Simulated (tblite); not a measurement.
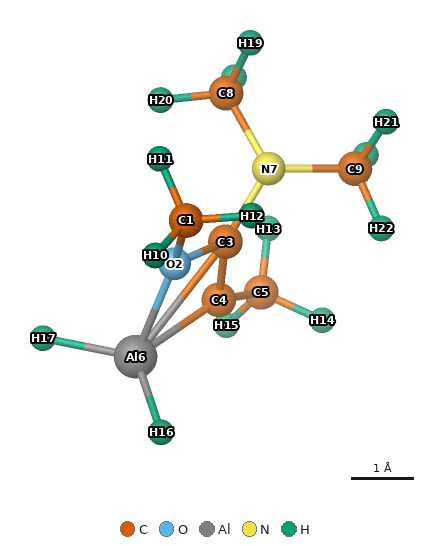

Figure 1. The structure as given in the input (ball-and-stick view, seen at a tilt; atoms are numbered from 1 in the order of the input). Sticks mark near contacts.

# C6H14AlNO: frequency calculation

C6H14AlNO, computed with GFN2-xTB harmonic vibrations, gas phase (tblite 0.8.0).

It belongs to a series of runs on one base structure; here: H on C replaced by NMe2.

The input
```
{"job": {"kind": "ir", "xc": "GFN2-xTB", "basis": "xTB"}, "charge": 0, "multiplicity": 1}
C      0.379635     2.329250     0.787898
O      1.097139     1.196159     0.358409
C      0.346664     0.016076    -0.097130
C      1.168995    -0.826827    -0.728746
C      0.695811    -2.153505    -1.256693
Al     2.689131     0.431557    -0.266250
N     -1.011096     0.100418     0.203689
C     -1.415969    -0.377583     1.511778
C     -1.941507    -0.232928    -0.853572
H      1.089751     3.152861     0.836445
H     -0.057199     2.167691     1.776726
H     -0.415971     2.570367     0.080146
H     -0.118165    -2.568465    -0.662244
H      0.350408    -2.042354    -2.285313
H      1.518495    -2.864519    -1.260178
H      3.253849     1.411220    -1.333761
H      3.508188     0.121316     1.022002
H     -1.626794    -1.455468     1.509087
H     -2.319778     0.150797     1.822684
H     -0.623487    -0.187569     2.232762
H     -2.879698     0.293829    -0.664352
H     -1.535221     0.101155    -1.805558
H     -2.157936    -1.306495    -0.917753
```

The first line tells a small driver script what to run in tblite; the rest is the geometry in Å.

Run on 1 CPU thread, shared host.

Launched with:
```bash
OMP_NUM_THREADS=1 python <driver script> task.json out
```

Output
```
mode    cm-1     km/mol
  1      36.2      1.08
  2      57.2      3.15
  3      79.1      0.10
  4     113.7      0.13
  5     142.7      1.85
  6     149.5      2.39
  7     184.0      0.53
  8     214.3      1.21
  9     220.4      0.09
 10     229.8      0.72
 11     254.9      1.70
 12     271.1      3.63
 13     290.7      1.05
 14     352.5      3.99
 15     377.7      1.97
 16     410.3     18.03
 17     466.9     95.50
 18     512.0      3.48
 19     528.8     72.19
 20     602.8     19.18
 21     625.3    134.64
 22     740.4     63.45
 23     770.0    517.93
 24     876.1    148.19
 25     995.9     18.60
 26    1012.9     14.38
 27    1052.9      2.76
 28    1068.3     50.09
 29    1084.0     28.27
 30    1088.8     42.69
 31    1127.1     28.40
 32    1134.1      4.01
 33    1135.0      7.00
 34    1179.9     88.80
 35    1211.6     17.46
 36    1292.7     63.93
 37    1392.1      1.37
 38    1396.2      5.81
 39    1410.5      0.12
 40    1419.5      0.76
 41    1455.1      4.67
 42    1472.6      4.09
 43    1476.9      7.84
 44    1479.3      2.64
 45    1482.4      6.26
 46    1494.4      0.19
 47    1497.5      7.61
 48    1505.4      2.99
 49    1650.1    145.02
 50    1722.0    356.84
 51    1735.9    342.24
 52    2888.6     54.98
 53    2900.7     58.48
 54    2966.1     21.75
 55    2971.1     14.61
 56    2974.9     84.03
 57    2985.6     16.43
 58    2986.8     34.87
 59    2992.5     49.68
 60    3027.6     14.03
 61    3030.3     20.48
 62    3033.5     25.56
 63    3037.2     20.73
```

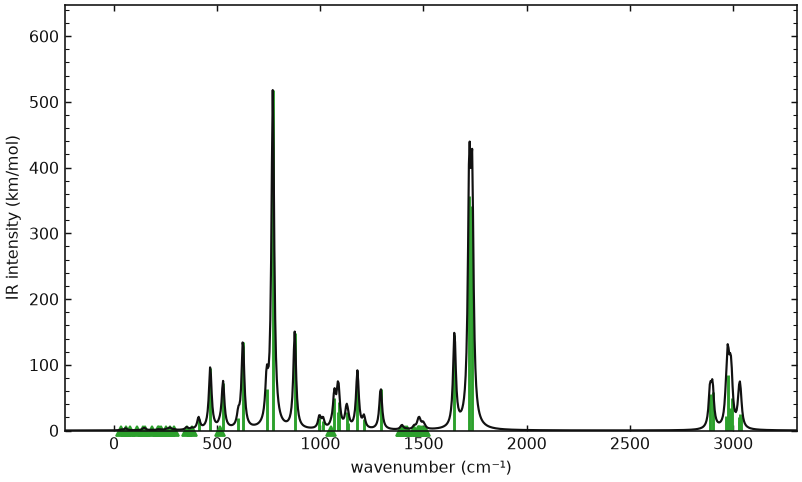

Figure 2. Harmonic infrared spectrum, unscaled: sticks (degenerate modes added up, dark ones marked on the axis) with a Lorentzian envelope of 16 cm⁻¹ full width, scaled to the tallest stick. 63 modes from 36 to 3037 cm⁻¹, none imaginary. The strongest line is at 770 cm⁻¹ (518 km/mol).

Summary

- outcome: converged
- total energy: −762.8963 eV
- zero-point energy: 114.7580 kcal/mol
- wall time: 3.6 s
- peak memory: 0.18 GiB

Hardware: one thread of Intel Xeon at 2.5 GHz. The machine was shared with other jobs.
